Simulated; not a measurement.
# Atomic motion in the optical modes of CdF₂

A single layer of CdF₂ with a hexagonal cell, 2.0 Å from its lowest to its highest nuclei. Drawn are three of the zone-centre modes. The arrows give direction and relative size of each atom's displacement. Modes computed with PBE by linear response (a plane-wave cutoff of 420 eV and 9 × 9 × 1 k-points).

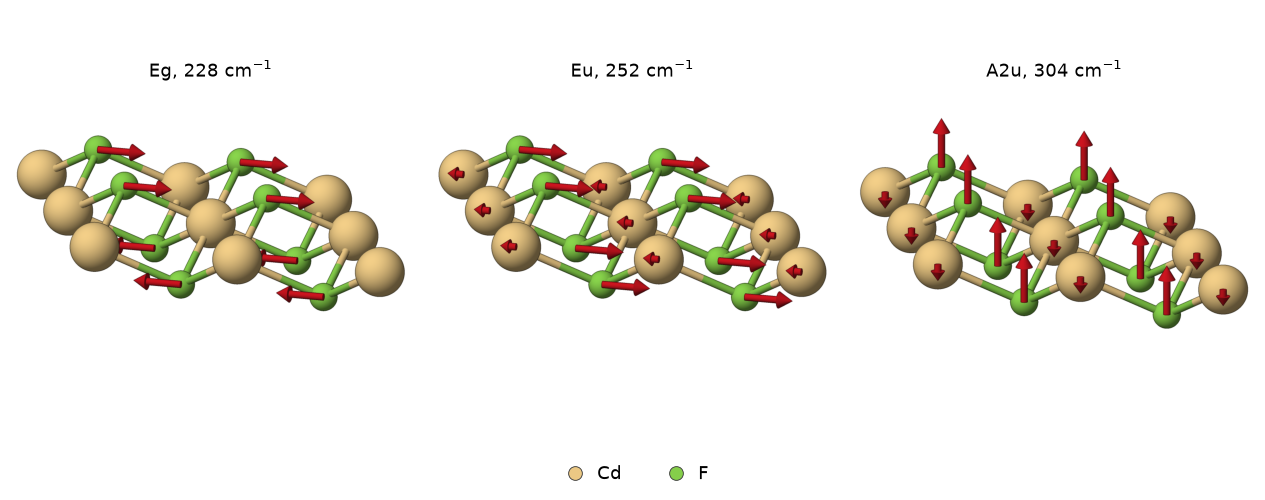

The Eg mode at 228 cm⁻¹ is twofold, so the motion can also point elsewhere; in it only F atoms move. The Eu mode at 252 cm⁻¹ is twofold, so the motion can also point elsewhere; in it F has 75 % of the kinetic energy. The A2u mode at 304 cm⁻¹: F has 75 % of the kinetic energy.

The run (DFPT phonons, PBE, CdF2, 3 atoms, k-mesh 9×9×1, cutoff 420 eV) took 21 s on 4 threads of Arm Neoverse V2, shared host.
